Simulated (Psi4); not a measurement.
**Run report: SbH₃, single-point calculation**

The run: single-point calculation of SbH₃. Method and program: MP3/def2-TZVPP, RHF, core potentials def2 (Psi4 1.11).

The geometry comes from this level: PBE0-D4/def2-TZVP.

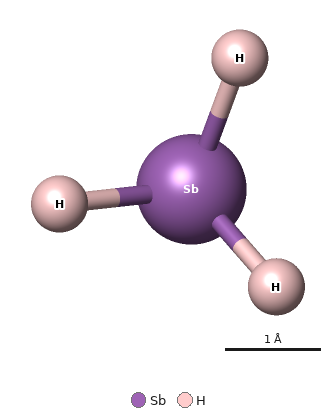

The input geometry (ball-and-stick view, seen at a tilt). Sticks mark near contacts.

Input file (job.json)
```
{
 "schema_name": "qcschema_input",
 "schema_version": 1,
 "molecule": {
  "schema_name": "qcschema_molecule",
  "schema_version": 2,
  "symbols": ["Sb", "H", "H", "H"],
  "geometry": [0.86228203, -0.58543715, -0.87777778, 1.59473988, 0.13643823, 2.18055498, -1.96361442, -1.8602464, 0.01681856, -0.49321852, 2.30905635, -1.31959575],
  "molecular_charge": 0,
  "molecular_multiplicity": 1,
  "fix_symmetry": "c1",
  "fix_com": true,
  "fix_orientation": true
 },
 "driver": "energy",
 "model": {
  "method": "mp3",
  "basis": "def2-TZVPP"
 },
 "keywords": {
  "reference": "rhf",
  "puream": true,
  "e_convergence": 1e-09,
  "d_convergence": 1e-08,
  "scf_type": "pk",
  "num_frozen_docc": 4,
  "mp_type": "conv"
 }
}
```

Machine: 1 thread of AMD EPYC (Zen 3), 192 GiB of memory available, shared host.

Command:
```bash
psi4 --qcschema job.json -n 1 --memory 2200MB
```

Log
```
Psi4 1.11 release

   => Loading Basis Set <=

    Name: DEF2-TZVPP
    Role: ORBITAL
    Keyword: BASIS

    !!!  WARNING: ECP capability is in beta. Please check occupations closely.  !!!

         ---------------------------------------------------------
                                   SCF
                              RHF Reference
                        1 Threads,   2098 MiB Core
         ---------------------------------------------------------

  ==> Geometry <==

    Molecular point group: c1
    Full point group: C1

    Geometry (in Bohr), charge = 0, multiplicity = 1:

       Center              X                  Y                   Z               Mass
    ------------   -----------------  -----------------  -----------------  -----------------
         SB           0.862282030000    -0.585437150000    -0.877777780000   120.903812000000
         H            1.594739880000     0.136438230000     2.180554980000     1.007825032230
         H           -1.963614420000    -1.860246400000     0.016818560000     1.007825032230
         H           -0.493218520000     2.309056350000    -1.319595750000     1.007825032230

  Running in c1 symmetry.

  Rotational constants: A =      2.80028  B =      0.25523  C =      0.25523 [cm^-1]
  Rotational constants: A =  83950.32707  B =   7651.69334  C =   7651.67870 [MHz]
  Nuclear repulsion =   22.034308898789828

  Charge       = 0
  Multiplicity = 1
  Electrons    = 26
  Nalpha       = 13
  Nbeta        = 13

  ==> Algorithm <==

  SCF Algorithm Type is PK.
  DIIS enabled.
  MOM disabled.
  Fractional occupation disabled.
  Guess Type is SAD.
  Energy threshold   = 1.00e-09
  Density threshold  = 1.00e-08
  Integral threshold = 1.00e-12

  ==> Primary Basis <==

  Basis Set: DEF2-TZVPP
    Blend: DEF2-TZVPP
    Number of shells: 34
    Number of basis functions: 92
    Number of Cartesian functions: 104
    Spherical Harmonics?: true
    Max angular momentum: 3

  Core potential: DEF2-TZVPP
    Number of shells: 4
    Number of ECP primitives: 18
    Number of ECP core electrons: 28
    Max angular momentum: 3

  ==> Integral Setup <==

  Using in-core PK algorithm.
   Calculation information:
      Number of atoms:                   4
      Number of AO shells:              34
      Number of primitives:             53
      Number of atomic orbitals:       104
      Number of basis functions:        92

      Integral cutoff                 1.00e-12
      Number of threads:                 1

  Performing in-core PK
  Using 18305562 doubles for integral storage.
  We computed 177310 shell quartets total.
  Whereas there are 177310 unique shell quartets.

  ==> DiskJK: Disk-Based J/K Matrices <==

    J tasked:                  Yes
    K tasked:                  Yes
    wK tasked:                  No
    Memory [MiB]:             1573
    Schwarz Cutoff:          1E-12

  Minimum eigenvalue in the overlap matrix is 5.9700606376E-03.
  Reciprocal condition number of the overlap matrix is 1.2290378479E-03.
    Using symmetric orthogonalization.

  ==> Pre-Iterations <==

  SCF Guess: Superposition of Atomic Densities via on-the-fly atomic UHF (no occupation information).

   -------------------------
    Irrep   Nso     Nmo
   -------------------------
     A         92      92
   -------------------------
    Total      92      92
   -------------------------

  ==> Iterations <==

                        Total Energy        Delta E     RMS |[F,P]|

   @RHF iter SAD:  -238.90393411987887   -2.38904e+02   0.00000e+00
   @RHF iter   1:  -240.87807079624383   -1.97414e+00   5.29854e-03 ADIIS/DIIS
   @RHF iter   2:  -240.96478787468789   -8.67171e-02   2.74300e-03 ADIIS/DIIS
   @RHF iter   3:  -240.98012302900983   -1.53352e-02   1.75473e-04 ADIIS/DIIS
   @RHF iter   4:  -240.98041859947637   -2.95570e-04   5.14951e-05 DIIS
   @RHF iter   5:  -240.98045699681987   -3.83973e-05   1.35269e-05 DIIS
   @RHF iter   6:  -240.98045946192258   -2.46510e-06   4.45294e-06 DIIS
   @RHF iter   7:  -240.98045969308143   -2.31159e-07   8.24772e-07 DIIS
   @RHF iter   8:  -240.98045970506408   -1.19826e-08   2.01299e-07 DIIS
   @RHF iter   9:  -240.98045970604196   -9.77877e-10   7.44805e-08 DIIS
   @RHF iter  10:  -240.98045970610607   -6.41194e-11   1.70710e-08 DIIS
   @RHF iter  11:  -240.98045970611014   -4.06430e-12   2.34835e-09 DIIS
  Energy and wave function converged.

  ==> Post-Iterations <==

    Orbital Energies [Eh]
    ---------------------

    Doubly Occupied:

       1A     -6.519844     2A     -4.590061     3A     -4.590061
       4A     -4.585009     5A     -1.622156     6A     -1.622156
       7A     -1.616010     8A     -1.616010     9A     -1.612083
      10A     -0.749817    11A     -0.462185    12A     -0.462175
      13A     -0.360292

    Virtual:

      14A      0.092794    15A      0.092799    16A      0.133739
      17A      0.202434    18A      0.204986    19A      0.204986
      20A      0.303888    21A      0.303889    22A      0.306213
      23A      0.394457    24A      0.394459    25A      0.457478
      26A      0.556585    27A      0.556595    28A      0.561895
      29A      0.776652    30A      0.807615    31A      0.807621
      32A      0.889867    33A      0.889873    34A      0.926895
      35A      0.978007    36A      1.071672    37A      1.071679
      38A      1.100319    39A      1.202247    40A      1.226051
      41A      1.226066    42A      1.277235    43A      1.277238
      44A      1.304058    45A      1.344563    46A      1.344576
      47A      1.461435    48A      1.461437    49A      1.464653
      50A      1.554791    51A      1.966739    52A      1.966755
      53A      2.641091    54A      2.700648    55A      2.702595
      56A      2.733627    57A      2.733636    58A      2.793331
      59A      2.793339    60A      2.914571    61A      2.914585
      62A      2.918243    63A      3.449019    64A      3.455492
      65A      3.455498    66A      3.499949    67A      3.499955
      68A      3.636779    69A      3.668626    70A      3.686150
      71A      3.686166    72A      3.767506    73A      3.818571
      74A      3.841809    75A      3.841820    76A      4.077795
      77A      4.120576    78A      4.120585    79A      4.184893
      80A      4.184915    81A      4.235928    82A      4.335801
      83A      4.335812    84A      4.401011    85A      4.827242
      86A      4.827273    87A      4.965752    88A     39.925262
      89A     40.011619    90A     40.011651    91A     41.012785
      92A    113.486352

    Final Occupation by Irrep:
              A
    DOCC [    13 ]
    NA   [    13 ]
    NB   [    13 ]

  @RHF Final Energy:  -240.98045970611014

   => Energetics <=

    Nuclear Repulsion Energy =             22.0343088987898277
    One-Electron Energy =                -465.2138191178378861
    Two-Electron Energy =                 202.1990505129379017
    Total Energy =                       -240.9804597061101390

Computation Completed

Properties will be evaluated at   0.000000,   0.000000,   0.000000 [a0]

Properties computed using the SCF density matrix

 Multipole Moments:

 ------------------------------------------------------------------------------------
     Multipole            Electronic (a.u.)      Nuclear  (a.u.)        Total (a.u.)
 ------------------------------------------------------------------------------------

 L = 1.  Multiply by 2.5417464519 to convert [e a0] to [Debye]
 Dipole X            :        -18.8792723           18.9703936            0.0911214
 Dipole Y            :         12.8179751          -12.8798063           -0.0618312
 Dipole Z            :         19.2183288          -19.3111111           -0.0927824
 Magnitude           :                                                    0.1439957

 ------------------------------------------------------------------------------------

	total time  =          3 seconds =       0.05 minutes
 MINTS: Wrapper to libmints.

   Calculation information:
      Number of threads:                 1
      Number of atoms:                   4
      Number of AO shells:              34
      Number of SO shells:              34
      Number of primitives:             53
      Number of atomic orbitals:       104
      Number of basis functions:        92

      Number of irreps:                  1
      Integral cutoff                 1.00e-12
      Number of functions per irrep: [  92 ]

 OEINTS: Overlap, kinetic, potential, dipole, and quadrupole integrals
         stored in file 35.

      Computing two-electron integrals...done
      Computed 8408656 non-zero two-electron integrals.
        Stored in file 33.

  Module OCC Options:
  ----------------------------------------------------------------------------
  ACTIVE                        => (empty)
  BASIS_RELATIVISTIC            => (empty)
  BENCH                         => (empty)
  CACHELEVEL                    => (empty)
  CCL_ENERGY                    => (empty)
  CC_MAXITER                    => (empty)
  CC_TYPE                       => (empty)
  CEPA_OS_SCALE                 => (empty)
  CEPA_SOS_SCALE                => (empty)
  CEPA_SS_SCALE                 => (empty)
  CEPA_TYPE                     => (empty)
  CI_TYPE                       => (empty)
  CUBEPROP_BASIS_FUNCTIONS      => (empty)
  CUBEPROP_FILEPATH             => (empty)
  CUBEPROP_ISOCONTOUR_THRESHOLD => (empty)
  CUBEPROP_ORBITALS             => (empty)
  CUBEPROP_TASKS                => (empty)
  CUBIC_BASIS_TOLERANCE         => (empty)
  CUBIC_BLOCK_MAX_POINTS        => (empty)
  CUBIC_GRID_OVERAGE            => (empty)
  CUBIC_GRID_SPACING            => (empty)
  CUTOFF                        => (empty)
  DDX                           => (empty)
  DEBUG                         => (empty)
  DERTYPE                       => (empty)
  DF_BASIS_CC                   => (empty)
  DIE_IF_NOT_CONVERGED          => (empty)
  DIIS_MAX_VECS                 => (empty)
  DIIS_MIN_VECS                 => (empty)
  DKH_ORDER                     => (empty)
  DOCC                          => (empty)
  DO_DIIS                       => (empty)
  DO_LEVEL_SHIFT                => (empty)
  DO_SCS                        => (empty)
  DO_SOS                        => (empty)
  E3_SCALE                      => (empty)
  EA_POLES                      => (empty)
  EKT_EA                        => (empty)
  EKT_IP                        => (empty)
  EP_EA_POLES                   => (empty)
  EP_IP_POLES                   => (empty)
  EP_MAXITER                    => (empty)
  EXTERNAL_POTENTIAL_SYMMETRY   => (empty)
  E_CONVERGENCE                 => 1e-09           !
  FREEZE_CORE                   => (empty)
  FREEZE_CORE_POLICY            => (empty)
  FROZEN_DOCC                   => (empty)
  FROZEN_UOCC                   => (empty)
  INTEGRAL_PACKAGE              => (empty)
  IP_POLES                      => (empty)
  LEVEL_SHIFT                   => (empty)
  LITERAL_CFOUR                 => (empty)
  LS_THC_BASIS_TOLERANCE        => (empty)
  LS_THC_DF                     => (empty)
  LS_THC_PRUNING_SCHEME         => (empty)
  LS_THC_RADIAL_POINTS          => (empty)
  LS_THC_SPHERICAL_POINTS       => (empty)
  LS_THC_S_EPSILON              => (empty)
  LS_THC_WEIGHTS_TOLERANCE      => (empty)
  MAT_NUM_COLUMN_PRINT          => (empty)
  MAX_MOGRAD_CONVERGENCE        => (empty)
  MAX_RADIAL_MOMENT             => (empty)
  MBIS_D_CONVERGENCE            => (empty)
  MBIS_MAXITER                  => (empty)
  MBIS_PRUNING_SCHEME           => (empty)
  MBIS_RADIAL_POINTS            => (empty)
  MBIS_SPHERICAL_POINTS         => (empty)
  MOGRAD_DAMPING                => (empty)
  MOLDEN_WITH_VIRTUAL           => (empty)
  MO_MAXITER                    => (empty)
  MO_READ                       => (empty)
  MO_STEP_MAX                   => (empty)
  MO_WRITE                      => (empty)
  MP2_OS_SCALE                  => (empty)
  MP2_SOS_SCALE                 => (empty)
  MP2_SOS_SCALE2                => (empty)
  MP2_SS_SCALE                  => (empty)
  MP2_TYPE                      => (empty)
  MP_TYPE                       => CONV            !
  NAT_ORBS                      => (empty)
  NUM_FROZEN_DOCC               => 4               !
  NUM_FROZEN_UOCC               => (empty)
  NUM_GPUS                      => (empty)
  OCC_ORBS_PRINT                => (empty)
  OEPROP                        => (empty)
  OPT_METHOD                    => (empty)
  ORBITAL_OPTIMIZER_PACKAGE     => (empty)
  ORB_OPT                       => FALSE           !
  ORB_RESP_SOLVER               => (empty)
  ORTH_TYPE                     => (empty)
  OS_SCALE                      => (empty)
  PARENT_SYMMETRY               => (empty)
  PCG_BETA_TYPE                 => (empty)
  PCG_CONVERGENCE               => (empty)
  PCG_MAXITER                   => (empty)
  PCM                           => (empty)
  PE                            => (empty)
  PRINT                         => (empty)
  PRINT_NOONS                   => (empty)
  PROPERTIES                    => (empty)
  PROPERTIES_ORIGIN             => (empty)
  PUREAM                        => TRUE            !
  QC_MODULE                     => (empty)
  RAS1                          => (empty)
  RAS2                          => (empty)
  RAS3                          => (empty)
  RAS4                          => (empty)
  RELATIVISTIC                  => (empty)
  RELAXED                       => (empty)
  REMP_A                        => (empty)
  RESTRICTED_DOCC               => (empty)
  RESTRICTED_UOCC               => (empty)
  RMS_MOGRAD_CONVERGENCE        => (empty)
  R_CONVERGENCE                 => (empty)
  SCF_TYPE                      => PK              !
  SCREENING                     => (empty)
  SCS_TYPE                      => (empty)
  SOCC                          => (empty)
  SOS_TYPE                      => (empty)
  SPIN_SCALE_TYPE               => NONE            !
  SS_SCALE                      => (empty)
  SYMMETRIZE                    => (empty)
  TPDM_ABCD_TYPE                => (empty)
  WFN                           => (empty)
  WFN_TYPE                      => OMP3            !
  WRITER_FILE_LABEL             => (empty)
  ZORA_BASIS_TOLERANCE          => (empty)
  ZORA_NR_DEBUG                 => (empty)
  ZORA_PRUNING_SCHEME           => (empty)
  ZORA_RADIAL_POINTS            => (empty)
  ZORA_SPHERICAL_POINTS         => (empty)

 ==============================================================================
 ==============================================================================
 ==============================================================================

                             MP3

 ==============================================================================
 ==============================================================================
 ==============================================================================

	MO spaces per irreps...

	IRREP   FC    OCC   VIR  FV
	==============================
	   A     4     9    79    0
	==============================

	Computing MP2 energy using SCF MOs (Canonical MP2)...
	==============================================================================
	Nuclear Repulsion Energy (a.u.)    :    22.03430889878983
	SCF Energy (a.u.)                  :  -240.98045970611014
	REF Energy (a.u.)                  :  -240.98045970611014
	Alpha-Alpha Contribution (a.u.)    :    -0.05578755400924
	Alpha-Beta Contribution (a.u.)     :    -0.25674822665969
	Beta-Beta Contribution (a.u.)      :    -0.05578755400924
	Scaled_SS Correlation Energy (a.u.):    -0.03719170267283
	Scaled_OS Correlation Energy (a.u.):    -0.30809787199163
	SCS-MP2 Total Energy (a.u.)        :  -241.32574928077460
	SOS-MP2 Total Energy (a.u.)        :  -241.31423240076774
	SCSN-MP2 Total Energy (a.u.)       :  -241.17683189622267
	SCS-MP2-VDW Total Energy (a.u.)    :  -241.36488499024375
	SOS-PI-MP2 Total Energy (a.u.)     :  -241.33990722343370
	MP2 Correlation Energy (a.u.)      :    -0.36832333467817
	MP2 Total Energy (a.u.)            :  -241.34878304078831
	==============================================================================

	Computing MP3 energy using SCF MOs (Canonical MP3)...
	==============================================================================
	Nuclear Repulsion Energy (a.u.)    :    22.03430889878983
	SCF Energy (a.u.)                  :  -240.98045970611014
	REF Energy (a.u.)                  :  -240.98045970611014
	Alpha-Alpha Contribution (a.u.)    :    -0.05136218581018
	Alpha-Beta Contribution (a.u.)     :    -0.26833632806624
	Beta-Beta Contribution (a.u.)      :    -0.05136218581018
	MP2.5 Correlation Energy (a.u.)    :    -0.36969201718239
	MP2.5 Total Energy (a.u.)          :  -241.35015172329253
	SCS-MP3 Total Energy (a.u.)        :  -241.32643362202671
	3rd Order Energy (a.u.)            :    -0.00273736500844
	MP3 Correlation Energy (a.u.)      :    -0.37106069968660
	MP3 Total Energy (a.u.)            :  -241.35152040579675
	==============================================================================

	total time  =          8 seconds =       0.13 minutes

    Psi4 run time: 0:00:12.22
```

File result.json
```
{
 "driver": "energy",
 "model": {
  "method": "mp3",
  "basis": "def2-TZVPP"
 },
 "success": true,
 "return_result": -241.35152040579675,
 "properties": {
  "calcinfo_nbasis": 92,
  "calcinfo_nmo": 92,
  "calcinfo_nalpha": 13,
  "calcinfo_nbeta": 13,
  "calcinfo_natom": 4,
  "nuclear_repulsion_energy": 22.034308898789828,
  "return_energy": -241.35152040579675,
  "scf_one_electron_energy": -465.2138191178379,
  "scf_two_electron_energy": 202.1990505129379,
  "scf_dipole_moment": [0.09112137214356508, -0.06183118623940409, -0.09278237445700199],
  "scf_total_energy": -240.98045970611014,
  "scf_iterations": 11,
  "mp2_same_spin_correlation_energy": -0.11157510801847935,
  "mp2_opposite_spin_correlation_energy": -0.25674822665968955,
  "mp2_singles_energy": 0.0,
  "mp2_doubles_energy": -0.3683233346781689,
  "mp2_correlation_energy": -0.36832333467816625,
  "mp2_total_energy": -241.3487830407883
 }
}
```

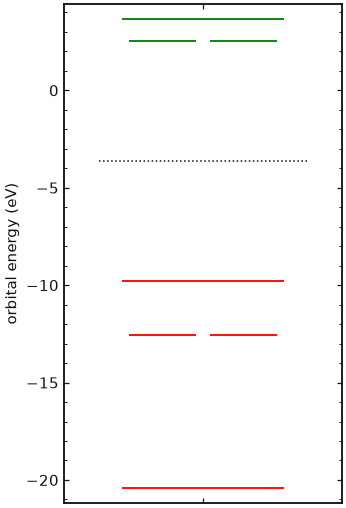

Orbital energies near the frontier (SCF reference); the dotted line parts filled from empty levels, and levels within 0.02 eV of each other stand side by side. Highest filled −9.80 eV, lowest empty 2.53 eV, 12.33 eV apart.

Summary

```tsv
quantity	value
outcome	converged
total energy	−241.351520 hartree
SCF energy	−240.980460 hartree
MP2 energy	−241.348783 hartree
correlation energy	−0.371061 hartree
basis functions	92
HOMO of the SCF reference	−9.80 eV
LUMO of the SCF reference	2.53 eV
wall time	14 s
peak memory	0.77 GiB
```
